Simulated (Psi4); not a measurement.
## C2H7N (ethanamine): the dipole moment, rung by rung

C2H7N has 10 atoms, charge 0, and is taken as a singlet. SMILES: `CCN`. Geometry: optimised at PBE0/def2-TZVP. This is one conformer, not always the lowest.

```
atom    x (Å)    y (Å)    z (Å)
   C  -0.8067   0.4957  -0.5390
   C   0.0677  -0.6387  -0.0268
   N   1.1723  -0.2463   0.8333
   H  -1.6131   0.1230  -1.1776
   H  -0.2186   1.2086  -1.1246
   H  -1.2632   1.0427   0.2913
   H   0.4850  -1.1927  -0.8736
   H  -0.5469  -1.3561   0.5261
   H   0.8254   0.2458   1.6484
   H   1.7849   0.3977   0.3468
```

Quantity: the dipole moment, in D. The values are calculated.

```
                                 level                    kind  program  value (D)  CPU time
   PBE-D4/def2-TZVPP (density fitting)                     GGA     Psi4       1.21   2.6 min
r2SCAN-D4/def2-TZVPP (density fitting)                meta-GGA     Psi4       1.25   7.1 min
 B3LYP-D4/def2-TZVPP (density fitting)           global hybrid     Psi4       1.27   2.8 min
  PBE0-D4/def2-TZVPP (density fitting)           global hybrid     Psi4       1.27      98 s
  wB97M-V/def2-TZVPP (density fitting)  range-separated hybrid     Psi4       1.29   4.8 min
```

The values span 1.21 to 1.29 D. Magnitudes only. CPU times are rough (shared hosts): they show what a rung costs within a factor of a few.

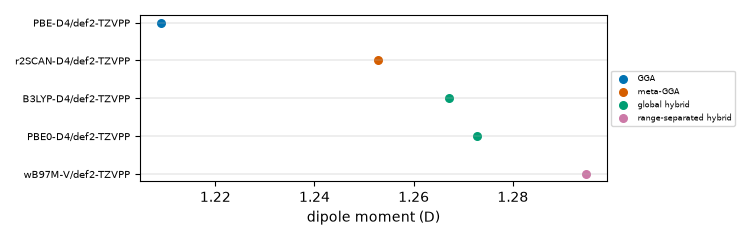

The values of the table, level by level.
